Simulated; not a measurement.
**Scatterers in a linear Ag chain**

Which defect blocks the current most, and in which spin?

Method: DFT PBEsol, plane waves, PAW; relaxation of a chain's period, in the first sound run; inputs show where later runs differ.

## 1. The structure

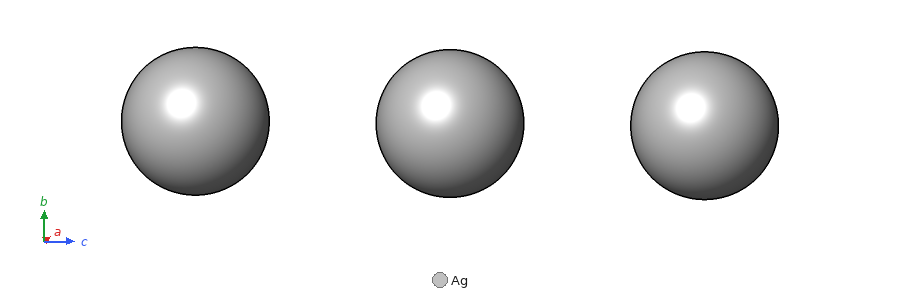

Start, viewed from the side, with the c axis across the page; silver light grey. 1×1×2 cells are drawn. Some periodic images of atoms are drawn too.

The cell holds 1 atom: 1 Ag. Its edges and angles: a = 7.500 Å, b = 7.500 Å, c = 2.697 Å, α = 90.0°, β = 90.0°, γ = 90.0°. Vacuum lies along a and b. The structure's axis is c.

## 2. Relaxation of atoms and period

Band widths follow the bond lengths, so the chain is relaxed first. The atoms and the third cell vector are free; the box across stays fixed as vacuum. Moments are seeded so that a magnetic state can form if it lies lower. A Fermi-Dirac smearing is set since the result may be a metal. The pressure printed is a third of the stress's trace over the whole box, vacuum included; only the stress along the axis is relaxed.

File input.yaml:

```yaml
crystal:
  lattice:
    - [7.5, 0.0, 0.0]
    - [0.0, 7.5, 0.0]
    - [0.0, 0.0, 2.697]
  atoms:
    - { symbol: Ag, position: [0.5, 0.5, 0.0], spin: 0.5 }
magnetization:
  spin_polarized: true
kpoints:
  mp_grid: { grid: [1, 1, 30] }
scf:
  occupations: { method: fermi_dirac, width: 0.05 }
hamiltonian:
  xc: pbesol
relax:
  cell: { fix: [a, b, alpha, beta, gamma] }
  max_steps: 60
```

Started as:

```console
dft run input.yaml --threads 4 --pin off --max-ram 8192MiB --backend cpu --events-out ev --progress --plain --runs-dir out
```

Numbers of over 12 decimals in the logs are rounded to 6 here.

Log:

```text
Engine: dft, x86_64-unknown-linux-gnu
Pseudopotentials: kind: paw
Pseudopotential: Ag, paw, valence charge 19, recommended cutoff 420 eV (normal), Ag.paw
Functional definition: PBEsol
  exchange = pbesol_x
  correlation = pbesol_c
Crystal: 1 atoms, lattice volume = 151.706 Å³
Basis set: ecut = 420 eV, 3017 PW (Γ), exchange–correlation on 108×108×40 points (8 copies of the dense FFT grid, shifted against one another)
Bands: 14, of which v1, the nominal top of the filled ones, is band 10 counted from 1 (9 counted from 0)
Symmetry: 16 space group operations
Space group: P4/mmm (ITA 123), of the structure as read, at distance tolerance 5.3e-5 Å
Magnetic group: BNS 123.339 (UNI 999), of the structure as read, at distance tolerance 5.3e-5 Å
k-points: 16 of 30
Non-local potential: Ag, projectors of the file, l = 0: 3, l = 1: 2, l = 2: 2, l = 3: 1
PAW form: soft (Blöchl's): semilocal exchange-correlation on the pseudo side does not see the compensation charge
PAW frozen core: Ag, regenerated for the run's functional, and the local potential with it (the file was generated under x = pbe(κ = 0.804, μ = 0.219515), c = pbe(β = 0.066725))
PAW one-centre angular grid: Ag, 590 points (default); XC on 64 Gauss nodes
Initial density: superposition of atomic densities (neutral atoms: chi_scale 0, normalization atom)
Starting moments: Σ|m| = 0.5 μB on 1 of 1 site
Initial wavefunctions: pseudopotential atomic-orbital guess
Functional: x = pbesol(κ = 0.804, μ = 0.123457), c = pbesol(β = 0.046)
iter 1 solved again at ethr=5.35e-4 eV; its pass at ethr=3.10e-3 eV (dr2=1.02e-1 eV) is discarded
SCF iter   1: F=—  HF=-7520.466865 eV  |F-HF|=—  |Δ(HF+E_count)|=         —  Δρ=1.51e-2 (↑1.51e-2 ↓8.20e-3)  dr2=1.05e-1  dr2_m=1.80e-1  M=0.014 μB ∫|m|=0.034 μB  β_m=0.30  ethr=5.35e-4  ⟨swp⟩=1.0  Hψ=2890  notcnv=0
preconditioner: auto → Resta (q_TF=auto, 1.930 Å⁻¹)  ε∞=2.6  [insulator: Δε(μ)=0.199 eV  Ē_g=7.929 eV  σ=0.050 eV  W_gap=0.76  n_scr=20 (ndim 8)  ℏωp=10.0 eV  f_vac=0.721  D(μ)=0.32/eV (n_scr^D=0)  ε∞_Penn≈2.6  vacuum switching on, ρ_ref=4.6e-3 e/Å³]
spin=Collinear: Resta preconditioning applied to the charge; magnetization (m = ρ↑ − ρ↓) channel mixes plain (no charge-response kernel on spin).
SCF iter   2: F=—  HF=-7520.463899 eV  |F-HF|=—  |Δ(HF+E_count)|=   2.97e-3  Δρ=9.29e-3 (↑9.29e-3 ↓7.39e-3)  dr2=1.70e-2  dr2_m=9.32e-2  M=0.009 μB ∫|m|=0.026 μB  β_m=0.30  ethr=5.35e-4  ⟨swp⟩=2.7  Hψ=723  notcnv=0
SCF iter   3: F=—  HF=-7520.471734 eV  |F-HF|=—  |Δ(HF+E_count)|=   7.84e-3  Δρ=6.07e-3 (↑5.84e-3 ↓6.07e-3)  dr2=3.31e-3  dr2_m=4.82e-2  M=0.005 μB ∫|m|=0.020 μB  β_m=0.30  ethr=8.93e-5  ⟨swp⟩=2.1  Hψ=814  notcnv=0
SCF iter   4: F=—  HF=-7520.476924 eV  |F-HF|=—  |Δ(HF+E_count)|=   5.19e-3  Δρ=4.25e-3 (↑4.22e-3 ↓4.25e-3)  dr2=1.25e-4  dr2_m=2.49e-2  M=0.003 μB ∫|m|=0.015 μB  β_m=0.30  ethr=1.74e-5  ⟨swp⟩=3.0  Hψ=746  notcnv=0
SCF iter   5: F=—  HF=-7520.479525 eV  |F-HF|=—  |Δ(HF+E_count)|=   2.60e-3  Δρ=3.06e-3 (↑3.06e-3 ↓3.03e-3)  dr2=6.05e-5  dr2_m=1.29e-2  M=0.002 μB ∫|m|=0.011 μB  β_m=0.30  ethr=6.58e-7  ⟨swp⟩=2.2  Hψ=657  notcnv=0
SCF iter   6: F=—  HF=-7520.480864 eV  |F-HF|=—  |Δ(HF+E_count)|=   1.34e-3  Δρ=2.19e-3 (↑2.19e-3 ↓2.19e-3)  dr2=1.51e-6  dr2_m=6.67e-3  M=0.001 μB ∫|m|=0.009 μB  β_m=0.30  ethr=3.19e-7  ⟨swp⟩=2.0  Hψ=792  notcnv=0
SCF iter   7: F=—  HF=-7520.481543 eV  |F-HF|=—  |Δ(HF+E_count)|=   6.79e-4  Δρ=1.58e-3 (↑1.58e-3 ↓1.58e-3)  dr2=6.81e-7  dr2_m=3.46e-3  M=0.001 μB ∫|m|=0.006 μB  β_m=0.30  ethr=7.94e-9  ⟨swp⟩=3.2  Hψ=901  notcnv=0
Mixer restart at iter 7: flushing history
spin-set hold released at iteration 7 (site moments contracting): the magnetisation degrees of freedom join the quasi-Newton model from the next iteration; the mixer history was flushed
SCF iter   8: F=—  HF=-7520.481891 eV  |F-HF|=—  |Δ(HF+E_count)|=   3.49e-4  Δρ=1.14e-3 (↑1.14e-3 ↓1.14e-3)  dr2=3.89e-7  dr2_m=1.80e-3  M=0.001 μB ∫|m|=0.005 μB  β_m=0.65  ethr=3.58e-9  ⟨swp⟩=3.2  Hψ=958  notcnv=0
SCF iter   9: F=—  HF=-7520.482262 eV  |F-HF|=—  |Δ(HF+E_count)|=   3.71e-4  Δρ=1.48e-5 (↑1.35e-5 ↓1.48e-5)  dr2=1.86e-8  dr2_m=2.76e-7  M=-0.000 μB ∫|m|=0.000 μB  β_m=0.82  ethr=2.05e-9  ⟨swp⟩=3.0  Hψ=932  notcnv=0
SCF iter  10: F=—  HF=-7520.482256 eV  |F-HF|=—  |Δ(HF+E_count)|=   6.24e-6  Δρ=6.12e-6 (↑6.12e-6 ↓3.92e-6)  dr2=9.43e-9  dr2_m=3.41e-8  M=-0.000 μB ∫|m|=0.000 μB  β_m=0.91  ethr=9.80e-11  ⟨swp⟩=4.0  Hψ=1338  notcnv=0
SCF iter  11: F=—  HF=-7520.482256 eV  |F-HF|=—  |Δ(HF+E_count)|=   7.94e-8  Δρ=2.90e-6 (↑2.03e-6 ↓2.90e-6)  dr2=3.01e-8  dr2_m=4.10e-10  M=-0.000 μB ∫|m|=0.000 μB  β_m=0.69  ethr=4.97e-11  ⟨swp⟩=3.5  Hψ=1268  notcnv=0
SCF iter  12: F=—  HF=-7520.482256 eV  |F-HF|=—  |Δ(HF+E_count)|=   8.75e-9  Δρ=2.54e-7 (↑2.54e-7 ↓1.73e-7)  dr2=5.68e-11  dr2_m=5.70e-11  M=-0.000 μB ∫|m|=0.000 μB  β_m=0.85  ethr=4.97e-11  ⟨swp⟩=3.3  Hψ=1216  notcnv=0
SCF iter  13: F=-7520.482256 eV  HF=-7520.482256 eV  |F-HF|=1.00e-11  |Δ(HF+E_count)|=  1.81e-10  Δρ=1.47e-8 (↑1.47e-8 ↓1.32e-8)  dr2=1.61e-12  dr2_m=2.31e-14  M=-0.000 μB ∫|m|=0.000 μB  ethr=1.00e-12  ⟨swp⟩=2.1  Hψ=883  notcnv=0
WARN: the starting moments were not kept: the SCF closed with an absolute magnetisation of 1.6e-7 μB, where they sum to 0.5 μB in size (1 site). That is at most 0.1 of that sum. Measured as dr2_m measures the in/out step, that magnetisation stands 7.0e-15 eV from none, at or under the dr2_threshold of 1.0e-7 eV: it is no larger than a step whose dr2_m would equal this threshold. The system may hold no moment; this SC [...]
SCF 1 converged in 13 iterations: F = -7520.482256 eV  dr2 = 1.61e-12
  greatest PAW one-centre occupation: 1.001 electrons in one spin orbital (limit 2), on the Ag atom at site 0 (counted from 0), in its partial waves of l = 0
relax step   1: F+E_penalty+E_count = -7520.48225614 eV  Δ(F+E_penalty+E_count) = +0.000e0 eV  max|allowed force component| = 0.000e0 eV/Å  Δτ_max = 0.0000 Å  P = -0.478 GPa  Ω = 151.706 Å³  fix = [a, b, alpha, beta, gamma]  reactions: a -0.128, b -0.128 GPa  (13 SCF iters, dr2 threshold 1.00e-7 eV, accepted)
Crystal: 1 atoms, lattice volume = 148.599 Å³
Basis set: ecut = 420 eV, 2929 PW (Γ), exchange–correlation on 108×108×40 points (8 copies of the dense FFT grid, shifted against one another)
Initial density: handed on by an earlier stage of this run
Starting moments: Σ|m| = 0.5 μB on 1 of 1 site; this step starts from the density that it was given
Initial wavefunctions: those handed on with the density
iter 1 solved again at ethr=1.57e-6 eV; its pass at ethr=3.10e-3 eV (dr2=2.98e-4 eV) is discarded
[...]
SCF iter   4: F=—  HF=-7520.505067 eV  |F-HF|=—  |Δ(HF+E_count)|=   6.46e-6  Δρ=7.50e-6 (↑7.50e-6 ↓5.49e-6)  dr2=3.59e-7  dr2_m=2.63e-8  M=0.000 μB ∫|m|=0.000 μB  β_m=0.81  ethr=5.00e-8  ⟨swp⟩=2.4  Hψ=710  notcnv=0
iter 5 did not close the SCF: its close was put off for a magnetic moment that had not settled (scf_convergence_deferred on its scf_iter line)
SCF iter   5: F=-7520.505068 eV  HF=-7520.505068 eV  |F-HF|=1.00e-8  |Δ(HF+E_count)|=   2.16e-7  Δρ=1.86e-6 (↑1.37e-6 ↓1.86e-6)  dr2=1.53e-8  dr2_m=4.17e-10  M=-0.000 μB ∫|m|=0.000 μB  β_m=0.90  ethr=5.26e-10  ⟨swp⟩=4.0  Hψ=1335  notcnv=0
iter 6 did not close the SCF: its close was put off for a magnetic moment that had not settled (scf_convergence_deferred on its scf_iter line)
SCF iter   6: F=-7520.505068 eV  HF=-7520.505068 eV  |F-HF|=1.76e-10  |Δ(HF+E_count)|=   1.36e-8  Δρ=2.50e-7 (↑2.50e-7 ↓1.54e-7)  dr2=1.27e-10  dr2_m=2.39e-11  M=-0.000 μB ∫|m|=0.000 μB  β_m=0.95  ethr=8.04e-11  ⟨swp⟩=2.0  Hψ=1253  notcnv=0
SCF iter   7: F=-7520.505068 eV  HF=-7520.505068 eV  |F-HF|=8.19e-12  |Δ(HF+E_count)|=  2.39e-10  Δρ=2.72e-8 (↑2.00e-8 ↓2.72e-8)  dr2=1.15e-12  dr2_m=3.84e-13  M=-0.000 μB ∫|m|=0.000 μB  ethr=1.00e-12  ⟨swp⟩=1.0  Hψ=1197  notcnv=0
the starting moments were not kept: the SCF closed with an absolute magnetisation of 2.2e-7 μB, where they sum to 0.5 μB in size (1 site). That is at most 0.1 of that sum. Measured as dr2_m measures the in/out step, that magnetisation stands 1.5e-14 eV from none, at or under the dr2_threshold of 1.0e-7 eV: it is no larger than a step whose dr2_m would equal this threshold.
SCF 3 converged in 7 iterations: F = -7520.505068 eV  dr2 = 1.15e-12
relax step   3: F+E_penalty+E_count = -7520.50506757 eV  Δ(F+E_penalty+E_count) = -5.010e-3 eV  max|allowed force component| = 0.000e0 eV/Å  Δτ_max = 0.0000 Å  P = -0.016 GPa  Ω = 145.144 Å³  energy of the carried Pulay correction = +2.547e-4 eV  fix = [a, b, alpha, beta, gamma]  reactions: a -0.129, b -0.129 GPa  (7 SCF iters, dr2 threshold 1.00e-7 eV, accepted)
[...]
relax step   4: F+E_penalty+E_count = -7520.50552797 eV  Δ(F+E_penalty+E_count) = -4.604e-4 eV  max|allowed force component| = 0.000e0 eV/Å  Δτ_max = 0.0000 Å  P = -0.094 GPa  Ω = 146.014 Å³  energy of the carried Pulay correction = +2.205e-4 eV  fix = [a, b, alpha, beta, gamma]  reactions: a -0.129, b -0.129 GPa  (6 SCF iters, dr2 threshold 1.00e-7 eV, accepted)
Basis set: ecut = 420 eV, 2857 PW (Γ), exchange–correlation on 108×108×36 points (8 copies of the dense FFT grid, shifted against one another)
Initial wavefunctions: pseudopotential atomic-orbital guess (no wavefunctions were taken with the density)
iter 1 solved again at ethr=2.69e-7 eV; its pass at ethr=3.10e-3 eV (dr2=5.10e-5 eV) is discarded
SCF iter   1: F=—  HF=-7520.505252 eV  |F-HF|=—  |Δ(HF+E_count)|=         —  Δρ=2.26e-5 (↑2.26e-5 ↓2.26e-5)  dr2=4.58e-7  dr2_m=1.23e-12  M=0.000 μB ∫|m|=0.000 μB  β_m=0.30  ethr=2.69e-7  ⟨swp⟩=3.0  Hψ=3522  notcnv=0
preconditioner: auto → Resta (q_TF=auto, 1.942 Å⁻¹)  ε∞=2.5  [insulator: Δε(μ)=0.345 eV  Ē_g=8.409 eV  σ=0.050 eV  W_gap=0.94  n_scr=20 (ndim 8)  ℏωp=10.2 eV  f_vac=0.732  D(μ)=0.16/eV (n_scr^D=0)  ε∞_Penn≈2.5  vacuum switching on, ρ_ref=5.1e-3 e/Å³]
spin=Collinear: Resta preconditioning applied to the charge; magnetization (m = ρ↑ − ρ↓) channel mixes plain (no charge-response kernel on spin).
SCF iter   2: F=—  HF=-7520.505257 eV  |F-HF|=—  |Δ(HF+E_count)|=   5.06e-6  Δρ=1.51e-5 (↑1.51e-5 ↓1.51e-5)  dr2=1.87e-7  dr2_m=6.53e-13  M=0.000 μB ∫|m|=0.000 μB  β_m=0.51  ethr=2.41e-9  ⟨swp⟩=2.8  Hψ=753  notcnv=0
SCF iter   3: F=—  HF=-7520.505258 eV  |F-HF|=—  |Δ(HF+E_count)|=   2.13e-7  Δρ=3.92e-6 (↑3.92e-6 ↓3.92e-6)  dr2=1.18e-8  dr2_m=7.05e-14  M=0.000 μB ∫|m|=0.000 μB  β_m=0.54  ethr=9.87e-10  ⟨swp⟩=2.6  Hψ=752  notcnv=0
SCF iter   4: F=—  HF=-7520.505258 eV  |F-HF|=—  |Δ(HF+E_count)|=   2.00e-8  Δρ=4.53e-7 (↑4.52e-7 ↓4.53e-7)  dr2=2.48e-10  dr2_m=6.59e-15  M=0.000 μB ∫|m|=0.000 μB  β_m=0.76  ethr=6.20e-11  ⟨swp⟩=2.0  Hψ=750  notcnv=0
SCF iter   5: F=-7520.505258 eV  HF=-7520.505258 eV  |F-HF|=2.73e-12  |Δ(HF+E_count)|=   1.31e-9  Δρ=2.70e-8 (↑2.69e-8 ↓2.70e-8)  dr2=2.13e-12  dr2_m=9.14e-17  M=0.000 μB ∫|m|=0.000 μB  ethr=1.00e-12  ⟨swp⟩=4.0  Hψ=2009  notcnv=0
the starting moments were not kept: the SCF closed with an absolute magnetisation of 3.5e-9 μB, where they sum to 0.5 μB in size (1 site). That is at most 0.1 of that sum. Measured as dr2_m measures the in/out step, that magnetisation stands 2.9e-18 eV from none, at or under the dr2_threshold of 1.0e-11 eV: it is no larger than a step whose dr2_m would equal this threshold.
SCF 5 converged in 5 iterations: F = -7520.505258 eV  dr2 = 2.13e-12
relax step   5: F+E_penalty+E_count = -7520.50525771 eV  Δ(F+E_penalty+E_count) = +2.703e-4 eV  max|allowed force component| = 0.000e0 eV/Å  Δτ_max = 0.0000 Å  P = -0.093 GPa  Ω = 146.014 Å³  fix = [a, b, alpha, beta, gamma]  reactions: a -0.128, b -0.128 GPa  stress off target by 2.18e-2 GPa on what of the cell is left free  SCF on the basis re-selected at this cell (its energy is not comparable with the rows above)  (5 SCF iters)
basis re-selected at this cell: Δ(F+E_penalty+E_count) = +2.703e-4 eV, ΔP = +0.001 GPa vs the last step (what re-selecting the basis moved, of the pressure what is left beyond the Pulay correction that the steps carried, after the strain that the cell walked since its last selection, with what the two solves' SCF thresholds leave and, on support functions, any second-order correction that the steps lacked; it is no measure of the basis error at this ecutwfc). The dense FFT grid was sized anew with the basis: this SCF ran on 54×54×18 points, the steps before it on 54×54×20, so part of this shift can come from that change (see relax.cell in the input reference). [rest of the remark cut]
SCF converged after 5 iterations
Magnetization: 0.0000 μB (9.5000 up, 9.5000 down)
Absolute magnetization: 0.0000 μB (∫|ρ↑−ρ↓|, with the PAW one-centre terms)
Spin contamination: 0.0000 ħ² per cell (⟨S²⟩ above its minimum at these occupations)
Per-site moments (μB) at R_I (Å): [(-2.727447339592373e-10, 1.070771)]
Free energy (F): -7520.505258 eV
Harris-Foulkes:  -7520.505258 eV  (|F-HF|=2.73e-12)
Internal energy: -7520.503416 eV  (E = F + TS)
E sigma→0 (E₀):  -7520.504337 eV
Entropy (-TS):   -0.001842 eV (-1.842 meV/atom)
Fermi energy:    -2.665563 eV
--- Per-component energies (eV) ---
  E_band       = -582.985283
  E_kinetic    = 528.643700
  E_local      = -6218.206772  (includes V_loc(G=0)·N_el)
  E_nonlocal   = 84.638242
  E_hartree    = 2834.395109
  E_xc         = -181.127396
  E_vxc        = -230.806063  (∫ρ·V_xc dr)
  E_paw        = -3837.313315  (= ΣΔE_a)
  E_vpaw       = -416.045018  (= ΣTr[D̂ρ^β])
  E_aug_tail   = 0.000296  (compensation charges beyond the density's cutoff)
  E_ewald      = -731.856017
  E_core_change = 0.322739  (= ΣΔE_core)
  E_smearing   = -0.001842  (= −TS)
  E_closure    = 0.000000  (closes the sum)
  Σ components = -7520.505258   (vs F -7520.505258, Δ=0.00e0)
--- Forces (eV/Å), atoms counted from 1 ---
  atom   1  Ag    -0.00000000     0.00000000     0.00000000
  max |Σ_I F_I| component: 5.05e-29 eV/Å
--- Stress (GPa, compression-positive) ---
       -0.128194       0.000000       0.000000
        0.000000      -0.128194      -0.000000
        0.000000      -0.000000      -0.021792
  P = ⅓ Tr σ = -0.0927 GPa (-0.927 kbar)
--- Relaxed structure (4 steps of the walk, 4 accepted, 1 SCFs on fresh bases) ---
  F+E_penalty+E_count = -7520.50525771 eV   max|allowed force component| = 0.000e0 eV/Å   (the final SCF, on the basis selected at the relaxed cell)
  cell:  # Å, volume = 146.0143 Å³
    - [7.5, 0, 0]
    - [0, 7.5, 0]
    - [0, 0, 2.595809]
  atoms:
    - { symbol: Ag, position: [0.5, 0.5, 0] }
```

Wall time 4.9 s (4 threads of Intel Xeon 6975P-C (Granite Rapids), shared host); peak memory 0.48 GiB; 14 s of CPU time.

The steps of the relaxation:

```
step  energy less that of the first step (eV)  largest force component (eV/Å)  pressure (GPa)  volume (Å³)
   1                                   0.0000                          0.0000           -0.48       151.71
   2                                  -0.0178                          0.0000           -0.29       148.60
   3                                  -0.0228                          0.0000           -0.02       145.14
   4                                  -0.0233                          0.0000           -0.09       146.01
  5*                                  -0.0230                          0.0000           -0.09       146.01
```

Relaxation steps marked * repeat the geometry before them on a plane-wave basis chosen anew for their cell, so energy and pressure can jump there.

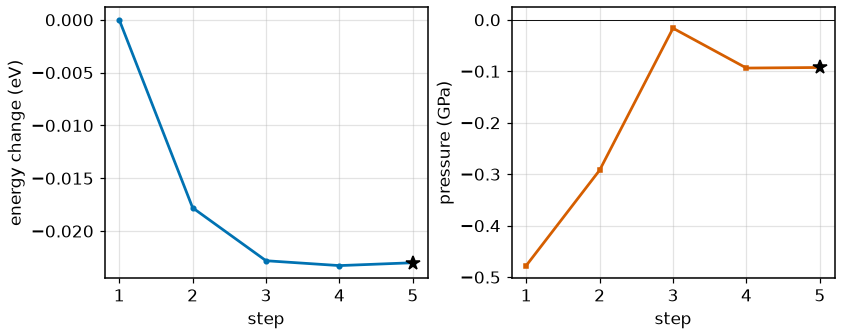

Energy and pressure along the relaxation. Stars mark steps on a basis chosen anew.

| cell as run | before | after | change |
| --- | --- | --- | --- |
| c (Å) | 2.697 | 2.596 | -3.8 % |

Final coordinates:

```cif
data_structure
_symmetry_space_group_name_H-M 'P 1'
_symmetry_Int_Tables_number 1
_cell_length_a 7.5000
_cell_length_b 7.5000
_cell_length_c 2.5958
_cell_angle_alpha 90.000
_cell_angle_beta 90.000
_cell_angle_gamma 90.000
_cell_volume 146.01
loop_
_atom_site_label
_atom_site_type_symbol
_atom_site_fract_x
_atom_site_fract_y
_atom_site_fract_z
_atom_site_occupancy
Ag1 Ag 0.50000 0.50000 0.00000 1
```

This step gave:

* energy at zero smearing: -7520.5043 eV
* cell length along the wire: 2.596 Å

The cell's length comes to 2.596 Å with no moment.

(Continued in part 2 of 5.)

[Logs are printed without paths, hosts, clocks, repeated set-up lines and the standing remarks that a program may print on its own settings, such as how far it seeks lower states.]

[Hosts, paths, dates, database ids (printed as entryN), source tags and the programs' standing remarks are cut or masked in the printed files.]
